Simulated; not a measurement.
**Run report: Ge2H6ClF, molecular dynamics (part 1 of 3)**

- system: Ge2H6ClF
- method: RKS PBE-D4/def2-SVP

It belongs to a series of runs on one base structure; here: dynamics from the highest image of the converged band. Figures and captions count atoms from 1; the log counts them from 0 in places.

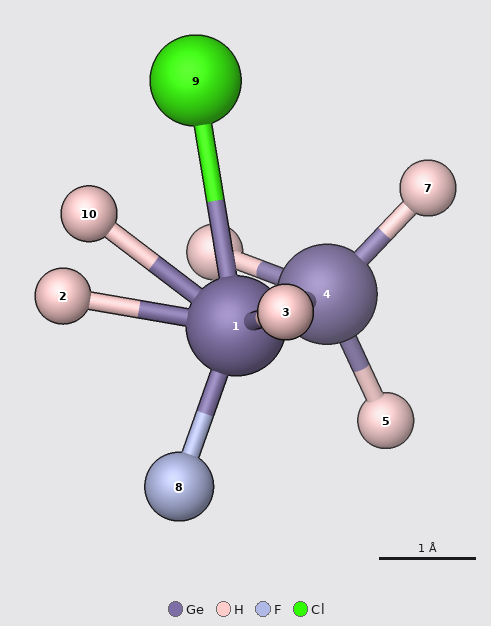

Figure 1. The input geometry (ball-and-stick view, seen at a tilt; atoms are numbered from 1 in the order of the input). Sticks mark near contacts.

**Input file**
```yaml
crystal:
  periodic: [false, false, false]
  atoms:
    - { symbol: Ge, position_ang: [0.073798, 0.210754, -0.068671] }
    - { symbol: H, position_ang: [0.04479, 0.076373, 1.768949] }
    - { symbol: H, position_ang: [1.346403, -0.525407, -0.540923] }
    - { symbol: Ge, position_ang: [-1.260673, 2.057815, -0.913942] }
    - { symbol: H, position_ang: [-2.400809, 1.525572, -1.821185] }
    - { symbol: H, position_ang: [-1.841461, 2.754161, 0.335728] }
    - { symbol: H, position_ang: [-0.291982, 2.980722, -1.68228] }
    - { symbol: F, position_ang: [-1.080034, -1.142321, 0.117399] }
    - { symbol: Cl, position_ang: [1.562267, 2.09741, 0.946288] }
    - { symbol: H, position_ang: [0.596702, 0.792521, 1.705938] }
basis:
  gaussian: { orbitals: def2-SVP }
hamiltonian:
  xc: pbe
  dispersion: d4
md:
  timestep: 0.5
  n_steps: 200
  ensemble: nve
  temperature: 300.0
  initial_velocities: maxwell_boltzmann
  seed: 10037
```

Machine: 4 threads of AMD EPYC (Zen 5), 16 GiB of memory available, shared host.

Launch command:
```bash
dft run input.yaml --threads 4 --pin off --max-ram 5120MiB --backend cpu --events-out ev --progress --plain --runs-dir out
```

**Output**
```
Engine: dft, x86_64-unknown-linux-gnu
Functional definition: PBE
  parameter kappa = 0.804
  parameter beta = 0.06672455060314922
  exchange = pbe_x(kappa = kappa, mu = beta*pi^2/3)
  correlation = pbe_c(beta = beta)
1393 factors; their error is unknown
mean field evaluation 1: about -128324.9354 eV, gradient 4.6e1 eV
mean field evaluation 2: about -128303.9845 eV, gradient 1.2e2 eV
mean field evaluation 4: about -128327.9579 eV, gradient 7.5e0 eV
mean field evaluation 8: about -128328.0750 eV, gradient 1.6e-1 eV
mean field evaluation 16: about -128327.9856 eV, gradient 6.9e-5 eV
mean field -128327.98564882 eV, -4715.9664887613 hartree, gradient 6.9e-5 eV, S^2 0.000000; 0 other end points of the search recorded, 0 dependent functions left out
the calculation of the forces begins
reference -128327.98568496 eV, -4715.9664900894 hartree; 48, 48 occupied and 78, 78 virtual orbitals, 1393 factors
md step     0: t =     0.00 fs  T =   300.0 K  F+E_penalty+E_count = -128328.22006775 eV  E_kin = 0.310224 eV  conserved = -128327.90984375 eV  (26 SCF iters)
these checks for a lower state are left out or cut short: starts, cluster_reference, orbital_swaps, neighbouring_geometries, increment
1393 factors; their error is unknown
mean field -128327.98277711 eV, -4715.9663832279 hartree, gradient 8.4e-6 eV, S^2 0.000000; 0 other end points of the search recorded, 0 dependent functions left out
the calculation of the forces begins
reference -128327.98281332 eV, -4715.9663845585 hartree; 48, 48 occupied and 78, 78 virtual orbitals, 1393 factors
md step     1: t =     0.50 fs  T =   297.1 K  F+E_penalty+E_count = -128328.21702253 eV  E_kin = 0.307203 eV  conserved = -128327.90981975 eV  (29 SCF iters)
[... from here on the SCF iterations and repeated set-up lines of each step are left out, up to the last step ...]
md step     2: t =     1.00 fs  T =   288.5 K  F+E_penalty+E_count = -128328.20813748 eV  E_kin = 0.298370 eV  conserved = -128327.90976745 eV  (30 SCF iters)
md step     3: t =     1.50 fs  T =   275.1 K  F+E_penalty+E_count = -128328.19421475 eV  E_kin = 0.284517 eV  conserved = -128327.90969727 eV  (30 SCF iters)
md step     4: t =     2.00 fs  T =   258.0 K  F+E_penalty+E_count = -128328.17636257 eV  E_kin = 0.266746 eV  conserved = -128327.90961703 eV  (30 SCF iters)
md step     5: t =     2.50 fs  T =   238.2 K  F+E_penalty+E_count = -128328.15586859 eV  E_kin = 0.246337 eV  conserved = -128327.90953206 eV  (30 SCF iters)
md step     6: t =     3.00 fs  T =   217.3 K  F+E_penalty+E_count = -128328.13410803 eV  E_kin = 0.224662 eV  conserved = -128327.90944591 eV  (30 SCF iters)
md step     7: t =     3.50 fs  T =   196.4 K  F+E_penalty+E_count = -128328.11247089 eV  E_kin = 0.203108 eV  conserved = -128327.90936324 eV  (30 SCF iters)
md step     8: t =     4.00 fs  T =   177.0 K  F+E_penalty+E_count = -128328.09227848 eV  E_kin = 0.182987 eV  conserved = -128327.90929123 eV  (30 SCF iters)
md step     9: t =     4.50 fs  T =   160.0 K  F+E_penalty+E_count = -128328.07467997 eV  E_kin = 0.165444 eV  conserved = -128327.90923582 eV  (30 SCF iters)
md step    10: t =     5.00 fs  T =   146.4 K  F+E_penalty+E_count = -128328.06056102 eV  E_kin = 0.151361 eV  conserved = -128327.90919993 eV  (30 SCF iters)
md step    11: t =     5.50 fs  T =   136.7 K  F+E_penalty+E_count = -128328.05049347 eV  E_kin = 0.141309 eV  conserved = -128327.90918475 eV  (30 SCF iters)
md step    12: t =     6.00 fs  T =   131.1 K  F+E_penalty+E_count = -128328.04472108 eV  E_kin = 0.135532 eV  conserved = -128327.90918945 eV  (30 SCF iters)
md step    13: t =     6.50 fs  T =   129.5 K  F+E_penalty+E_count = -128328.04316739 eV  E_kin = 0.133954 eV  conserved = -128327.90921346 eV  (30 SCF iters)
md step    14: t =     7.00 fs  T =   131.7 K  F+E_penalty+E_count = -128328.04545349 eV  E_kin = 0.136201 eV  conserved = -128327.90925223 eV  (30 SCF iters)
md step    15: t =     7.50 fs  T =   137.0 K  F+E_penalty+E_count = -128328.05095193 eV  E_kin = 0.141649 eV  conserved = -128327.90930289 eV  (30 SCF iters)
md step    16: t =     8.00 fs  T =   144.6 K  F+E_penalty+E_count = -128328.05885683 eV  E_kin = 0.149498 eV  conserved = -128327.90935879 eV  (30 SCF iters)
md step    17: t =     8.50 fs  T =   153.6 K  F+E_penalty+E_count = -128328.06827743 eV  E_kin = 0.158862 eV  conserved = -128327.90941518 eV  (28 SCF iters)
md step    18: t =     9.00 fs  T =   163.3 K  F+E_penalty+E_count = -128328.07831817 eV  E_kin = 0.168850 eV  conserved = -128327.90946834 eV  (30 SCF iters)
md step    19: t =     9.50 fs  T =   172.7 K  F+E_penalty+E_count = -128328.08814131 eV  E_kin = 0.178626 eV  conserved = -128327.90951501 eV  (31 SCF iters)
md step    20: t =    10.00 fs  T =   181.3 K  F+E_penalty+E_count = -128328.09701511 eV  E_kin = 0.187462 eV  conserved = -128327.90955268 eV  (31 SCF iters)
md step    21: t =    10.50 fs  T =   188.4 K  F+E_penalty+E_count = -128328.10435062 eV  E_kin = 0.194771 eV  conserved = -128327.90957976 eV  (30 SCF iters)
md step    22: t =    11.00 fs  T =   193.5 K  F+E_penalty+E_count = -128328.10972470 eV  E_kin = 0.200129 eV  conserved = -128327.90959586 eV  (30 SCF iters)
md step    23: t =    11.50 fs  T =   196.6 K  F+E_penalty+E_count = -128328.11288409 eV  E_kin = 0.203282 eV  conserved = -128327.90960209 eV  (31 SCF iters)
md step    24: t =    12.00 fs  T =   197.4 K  F+E_penalty+E_count = -128328.11372905 eV  E_kin = 0.204129 eV  conserved = -128327.90960041 eV  (30 SCF iters)
md step    25: t =    12.50 fs  T =   196.0 K  F+E_penalty+E_count = -128328.11228506 eV  E_kin = 0.202692 eV  conserved = -128327.90959296 eV  (30 SCF iters)
md step    26: t =    13.00 fs  T =   192.5 K  F+E_penalty+E_count = -128328.10867302 eV  E_kin = 0.199092 eV  conserved = -128327.90958090 eV  (30 SCF iters)
md step    27: t =    13.50 fs  T =   187.1 K  F+E_penalty+E_count = -128328.10309210 eV  E_kin = 0.193527 eV  conserved = -128327.90956473 eV  (30 SCF iters)
md step    28: t =    14.00 fs  T =   180.1 K  F+E_penalty+E_count = -128328.09582374 eV  E_kin = 0.186282 eV  conserved = -128327.90954173 eV  (30 SCF iters)
md step    29: t =    14.50 fs  T =   171.9 K  F+E_penalty+E_count = -128328.08726465 eV  E_kin = 0.177755 eV  conserved = -128327.90950934 eV  (30 SCF iters)
md step    30: t =    15.00 fs  T =   162.9 K  F+E_penalty+E_count = -128328.07795933 eV  E_kin = 0.168493 eV  conserved = -128327.90946646 eV  (30 SCF iters)
md step    31: t =    15.50 fs  T =   153.9 K  F+E_penalty+E_count = -128328.06860829 eV  E_kin = 0.159193 eV  conserved = -128327.90941572 eV  (31 SCF iters)
md step    32: t =    16.00 fs  T =   145.7 K  F+E_penalty+E_count = -128328.06003424 eV  E_kin = 0.150673 eV  conserved = -128327.90936099 eV  (30 SCF iters)
md step    33: t =    16.50 fs  T =   139.1 K  F+E_penalty+E_count = -128328.05312067 eV  E_kin = 0.143814 eV  conserved = -128327.90930671 eV  (30 SCF iters)
md step    34: t =    17.00 fs  T =   134.9 K  F+E_penalty+E_count = -128328.04873748 eV  E_kin = 0.139480 eV  conserved = -128327.90925792 eV  (30 SCF iters)
md step    35: t =    17.50 fs  T =   133.9 K  F+E_penalty+E_count = -128328.04766532 eV  E_kin = 0.138447 eV  conserved = -128327.90921880 eV  (30 SCF iters)
md step    36: t =    18.00 fs  T =   136.7 K  F+E_penalty+E_count = -128328.05053135 eV  E_kin = 0.141339 eV  conserved = -128327.90919252 eV  (28 SCF iters)
md step    37: t =    18.50 fs  T =   143.7 K  F+E_penalty+E_count = -128328.05775950 eV  E_kin = 0.148578 eV  conserved = -128327.90918103 eV  (30 SCF iters)
md step    38: t =    19.00 fs  T =   155.1 K  F+E_penalty+E_count = -128328.06953292 eV  E_kin = 0.160346 eV  conserved = -128327.90918716 eV  (31 SCF iters)
md step    39: t =    19.50 fs  T =   170.7 K  F+E_penalty+E_count = -128328.08575538 eV  E_kin = 0.176541 eV  conserved = -128327.90921469 eV  (30 SCF iters)
md step    40: t =    20.00 fs  T =   190.3 K  F+E_penalty+E_count = -128328.10600934 eV  E_kin = 0.196746 eV  conserved = -128327.90926376 eV  (29 SCF iters)
md step    41: t =    20.50 fs  T =   213.0 K  F+E_penalty+E_count = -128328.12954348 eV  E_kin = 0.220210 eV  conserved = -128327.90933315 eV  (30 SCF iters)
md step    42: t =    21.00 fs  T =   237.8 K  F+E_penalty+E_count = -128328.15530106 eV  E_kin = 0.245883 eV  conserved = -128327.90941796 eV  (29 SCF iters)
md step    43: t =    21.50 fs  T =   263.5 K  F+E_penalty+E_count = -128328.18199533 eV  E_kin = 0.272483 eV  conserved = -128327.90951195 eV  (30 SCF iters)
md step    44: t =    22.00 fs  T =   288.8 K  F+E_penalty+E_count = -128328.20820419 eV  E_kin = 0.298595 eV  conserved = -128327.90960915 eV  (29 SCF iters)
md step    45: t =    22.50 fs  T =   312.1 K  F+E_penalty+E_count = -128328.23246952 eV  E_kin = 0.322766 eV  conserved = -128327.90970327 eV  (29 SCF iters)
md step    46: t =    23.00 fs  T =   332.3 K  F+E_penalty+E_count = -128328.25341062 eV  E_kin = 0.343626 eV  conserved = -128327.90978416 eV  (29 SCF iters, 3 dispersion substeps)
md step    47: t =    23.50 fs  T =   348.2 K  F+E_penalty+E_count = -128328.26987073 eV  E_kin = 0.360029 eV  conserved = -128327.90984203 eV  (28 SCF iters, 3 dispersion substeps)
md step    48: t =    24.00 fs  T =   359.0 K  F+E_penalty+E_count = -128328.28109764 eV  E_kin = 0.371234 eV  conserved = -128327.90986322 eV  (28 SCF iters, 3 dispersion substeps)
md step    49: t =    24.50 fs  T =   364.7 K  F+E_penalty+E_count = -128328.28693134 eV  E_kin = 0.377094 eV  conserved = -128327.90983784 eV  (28 SCF iters, 3 dispersion substeps)
md step    50: t =    25.00 fs  T =   365.7 K  F+E_penalty+E_count = -128328.28794430 eV  E_kin = 0.378182 eV  conserved = -128327.90976212 eV  (28 SCF iters, 3 dispersion substeps)
md step    51: t =    25.50 fs  T =   363.5 K  F+E_penalty+E_count = -128328.28548440 eV  E_kin = 0.375841 eV  conserved = -128327.90964381 eV  (29 SCF iters, 3 dispersion substeps)
md step    52: t =    26.00 fs  T =   359.8 K  F+E_penalty+E_count = -128328.28156156 eV  E_kin = 0.372061 eV  conserved = -128327.90950064 eV  (29 SCF iters, 3 dispersion substeps)
md step    53: t =    26.50 fs  T =   357.0 K  F+E_penalty+E_count = -128328.27856232 eV  E_kin = 0.369202 eV  conserved = -128327.90936032 eV  (29 SCF iters, 3 dispersion substeps)
md step    54: t =    27.00 fs  T =   357.4 K  F+E_penalty+E_count = -128328.27880637 eV  E_kin = 0.369549 eV  conserved = -128327.90925781 eV  (29 SCF iters, 3 dispersion substeps)
md step    55: t =    27.50 fs  T =   362.4 K  F+E_penalty+E_count = -128328.28401536 eV  E_kin = 0.374791 eV  conserved = -128327.90922483 eV  (29 SCF iters, 3 dispersion substeps)
md step    56: t =    28.00 fs  T =   372.9 K  F+E_penalty+E_count = -128328.29484328 eV  E_kin = 0.385568 eV  conserved = -128327.90927535 eV  (28 SCF iters, 3 dispersion substeps)
md step    57: t =    28.50 fs  T =   388.0 K  F+E_penalty+E_count = -128328.31066352 eV  E_kin = 0.401266 eV  conserved = -128327.90939735 eV  (29 SCF iters, 3 dispersion substeps)
md step    58: t =    29.00 fs  T =   406.4 K  F+E_penalty+E_count = -128328.32976167 eV  E_kin = 0.420213 eV  conserved = -128327.90954916 eV  (29 SCF iters, 3 dispersion substeps)
md step    59: t =    29.50 fs  T =   425.8 K  F+E_penalty+E_count = -128328.34996194 eV  E_kin = 0.440290 eV  conserved = -128327.90967174 eV  (28 SCF iters, 3 dispersion substeps)
md step    60: t =    30.00 fs  T =   444.6 K  F+E_penalty+E_count = -128328.36949637 eV  E_kin = 0.459781 eV  conserved = -128327.90971510 eV  (27 SCF iters, 3 dispersion substeps)
md step    61: t =    30.50 fs  T =   462.3 K  F+E_penalty+E_count = -128328.38773154 eV  E_kin = 0.478065 eV  conserved = -128327.90966674 eV  (27 SCF iters, 3 dispersion substeps)
md step    62: t =    31.00 fs  T =   479.4 K  F+E_penalty+E_count = -128328.40533454 eV  E_kin = 0.495768 eV  conserved = -128327.90956613 eV  (27 SCF iters, 3 dispersion substeps)
md step    63: t =    31.50 fs  T =   497.3 K  F+E_penalty+E_count = -128328.42368696 eV  E_kin = 0.514199 eV  conserved = -128327.90948805 eV  (26 SCF iters, 3 dispersion substeps)
md step    64: t =    32.00 fs  T =   516.7 K  F+E_penalty+E_count = -128328.44380165 eV  E_kin = 0.534304 eV  conserved = -128327.90949775 eV  (26 SCF iters, 3 dispersion substeps)
md step    65: t =    32.50 fs  T =   537.5 K  F+E_penalty+E_count = -128328.46537892 eV  E_kin = 0.555769 eV  conserved = -128327.90961028 eV  (27 SCF iters, 3 dispersion substeps)
md step    66: t =    33.00 fs  T =   557.8 K  F+E_penalty+E_count = -128328.48660379 eV  E_kin = 0.576822 eV  conserved = -128327.90978173 eV  (27 SCF iters, 3 dispersion substeps)
md step    67: t =    33.50 fs  T =   575.3 K  F+E_penalty+E_count = -128328.50481287 eV  E_kin = 0.594880 eV  conserved = -128327.90993329 eV  (27 SCF iters, 3 dispersion substeps)
md step    68: t =    34.00 fs  T =   587.6 K  F+E_penalty+E_count = -128328.51763242 eV  E_kin = 0.607629 eV  conserved = -128327.91000317 eV  (27 SCF iters, 3 dispersion substeps)
md step    69: t =    34.50 fs  T =   593.7 K  F+E_penalty+E_count = -128328.52393725 eV  E_kin = 0.613971 eV  conserved = -128327.90996599 eV  (27 SCF iters, 3 dispersion substeps)
md step    70: t =    35.00 fs  T =   594.2 K  F+E_penalty+E_count = -128328.52425816 eV  E_kin = 0.614424 eV  conserved = -128327.90983445 eV  (27 SCF iters, 3 dispersion substeps)
md step    71: t =    35.50 fs  T =   590.8 K  F+E_penalty+E_count = -128328.52060591 eV  E_kin = 0.610961 eV  conserved = -128327.90964494 eV  (26 SCF iters, 3 dispersion substeps)
md step    72: t =    36.00 fs  T =   586.5 K  F+E_penalty+E_count = -128328.51593377 eV  E_kin = 0.606495 eV  conserved = -128327.90943837 eV  (26 SCF iters, 3 dispersion substeps)
md step    73: t =    36.50 fs  T =   584.3 K  F+E_penalty+E_count = -128328.51350387 eV  E_kin = 0.604255 eV  conserved = -128327.90924910 eV  (25 SCF iters, 3 dispersion substeps)
md step    74: t =    37.00 fs  T =   587.2 K  F+E_penalty+E_count = -128328.51632957 eV  E_kin = 0.607226 eV  conserved = -128327.90910348 eV  (25 SCF iters, 3 dispersion substeps)
md step    75: t =    37.50 fs  T =   597.4 K  F+E_penalty+E_count = -128328.52674940 eV  E_kin = 0.617730 eV  conserved = -128327.90901921 eV  (25 SCF iters, 3 dispersion substeps)
md step    76: t =    38.00 fs  T =   616.1 K  F+E_penalty+E_count = -128328.54612760 eV  E_kin = 0.637119 eV  conserved = -128327.90900872 eV  (25 SCF iters, 3 dispersion substeps)
md step    77: t =    38.50 fs  T =   643.6 K  F+E_penalty+E_count = -128328.57464272 eV  E_kin = 0.665561 eV  conserved = -128327.90908209 eV  (25 SCF iters, 3 dispersion substeps)
md step    78: t =    39.00 fs  T =   678.8 K  F+E_penalty+E_count = -128328.61113939 eV  E_kin = 0.701894 eV  conserved = -128327.90924498 eV  (27 SCF iters, 3 dispersion substeps)
md step    79: t =    39.50 fs  T =   719.1 K  F+E_penalty+E_count = -128328.65306264 eV  E_kin = 0.743569 eV  conserved = -128327.90949405 eV  (25 SCF iters, 3 dispersion substeps)
md step    80: t =    40.00 fs  T =   760.8 K  F+E_penalty+E_count = -128328.69654274 eV  E_kin = 0.786732 eV  conserved = -128327.90981101 eV  (24 SCF iters, 3 dispersion substeps)
md step    81: t =    40.50 fs  T =   799.3 K  F+E_penalty+E_count = -128328.73673588 eV  E_kin = 0.826584 eV  conserved = -128327.91015168 eV  (24 SCF iters, 3 dispersion substeps)
md step    82: t =    41.00 fs  T =   829.8 K  F+E_penalty+E_count = -128328.76854572 eV  E_kin = 0.858102 eV  conserved = -128327.91044329 eV  (25 SCF iters, 3 dispersion substeps)
md step    83: t =    41.50 fs  T =   848.3 K  F+E_penalty+E_count = -128328.78776294 eV  E_kin = 0.877166 eV  conserved = -128327.91059660 eV  (24 SCF iters, 3 dispersion substeps)
md step    84: t =    42.00 fs  T =   852.8 K  F+E_penalty+E_count = -128328.79244113 eV  E_kin = 0.881910 eV  conserved = -128327.91053146 eV  (25 SCF iters, 3 dispersion substeps)
md step    85: t =    42.50 fs  T =   845.0 K  F+E_penalty+E_count = -128328.78403847 eV  E_kin = 0.873809 eV  conserved = -128327.91022942 eV  (25 SCF iters, 3 dispersion substeps)
md step    86: t =    43.00 fs  T =   829.5 K  F+E_penalty+E_count = -128328.76758711 eV  E_kin = 0.857813 eV  conserved = -128327.90977448 eV  (24 SCF iters, 3 dispersion substeps)
md step    87: t =    43.50 fs  T =   813.3 K  F+E_penalty+E_count = -128328.75034447 eV  E_kin = 0.841007 eV  conserved = -128327.90933774 eV  (25 SCF iters, 3 dispersion substeps)
md step    88: t =    44.00 fs  T =   802.7 K  F+E_penalty+E_count = -128328.73919154 eV  E_kin = 0.830099 eV  conserved = -128327.90909240 eV  (24 SCF iters, 3 dispersion substeps)
md step    89: t =    44.50 fs  T =   801.6 K  F+E_penalty+E_count = -128328.73803829 eV  E_kin = 0.828926 eV  conserved = -128327.90911262 eV  (25 SCF iters, 3 dispersion substeps)
md step    90: t =    45.00 fs  T =   809.8 K  F+E_penalty+E_count = -128328.74671412 eV  E_kin = 0.837377 eV  conserved = -128327.90933723 eV  (25 SCF iters, 3 dispersion substeps)
md step    91: t =    45.50 fs  T =   824.1 K  F+E_penalty+E_count = -128328.76184353 eV  E_kin = 0.852213 eV  conserved = -128327.90963032 eV  (25 SCF iters, 3 dispersion substeps)
md step    92: t =    46.00 fs  T =   840.3 K  F+E_penalty+E_count = -128328.77885068 eV  E_kin = 0.868974 eV  conserved = -128327.90987652 eV  (24 SCF iters, 3 dispersion substeps)
md step    93: t =    46.50 fs  T =   854.6 K  F+E_penalty+E_count = -128328.79375700 eV  E_kin = 0.883733 eV  conserved = -128327.91002382 eV  (24 SCF iters, 3 dispersion substeps)
md step    94: t =    47.00 fs  T =   864.5 K  F+E_penalty+E_count = -128328.80406427 eV  E_kin = 0.893993 eV  conserved = -128327.91007167 eV  (25 SCF iters, 3 dispersion substeps)
md step    95: t =    47.50 fs  T =   869.2 K  F+E_penalty+E_count = -128328.80883245 eV  E_kin = 0.898789 eV  conserved = -128327.91004308 eV  (25 SCF iters, 3 dispersion substeps)
md step    96: t =    48.00 fs  T =   868.8 K  F+E_penalty+E_count = -128328.80838017 eV  E_kin = 0.898422 eV  conserved = -128327.90995849 eV  (24 SCF iters, 3 dispersion substeps)
md step    97: t =    48.50 fs  T =   864.6 K  F+E_penalty+E_count = -128328.80394090 eV  E_kin = 0.894103 eV  conserved = -128327.90983760 eV  (24 SCF iters, 3 dispersion substeps)
md step    98: t =    49.00 fs  T =   858.4 K  F+E_penalty+E_count = -128328.79733186 eV  E_kin = 0.887631 eV  conserved = -128327.90970071 eV  (24 SCF iters, 3 dispersion substeps)
md step    99: t =    49.50 fs  T =   852.0 K  F+E_penalty+E_count = -128328.79060943 eV  E_kin = 0.881037 eV  conserved = -128327.90957252 eV  (25 SCF iters, 3 dispersion substeps)
md step   100: t =    50.00 fs  T =   847.3 K  F+E_penalty+E_count = -128328.78567573 eV  E_kin = 0.876197 eV  conserved = -128327.90947905 eV  (27 SCF iters, 3 dispersion substeps)
md step   101: t =    50.50 fs  T =   845.6 K  F+E_penalty+E_count = -128328.78386788 eV  E_kin = 0.874424 eV  conserved = -128327.90944343 eV  (25 SCF iters, 3 dispersion substeps)
md step   102: t =    51.00 fs  T =   847.2 K  F+E_penalty+E_count = -128328.78560256 eV  E_kin = 0.876121 eV  conserved = -128327.90948112 eV  (25 SCF iters, 3 dispersion substeps)
md step   103: t =    51.50 fs  T =   851.6 K  F+E_penalty+E_count = -128328.79017264 eV  E_kin = 0.880582 eV  conserved = -128327.90959088 eV  (25 SCF iters, 3 dispersion substeps)
md step   104: t =    52.00 fs  T =   856.9 K  F+E_penalty+E_count = -128328.79581261 eV  E_kin = 0.886068 eV  conserved = -128327.90974489 eV  (25 SCF iters, 3 dispersion substeps)
```

Timing: the PBE-D4/def2-SVP dynamics run behind this (10 atoms in its input) took 87 s of wall time on 4 threads of AMD EPYC 9R45 (Zen 5). The machine was shared with other jobs. The program was a development build.
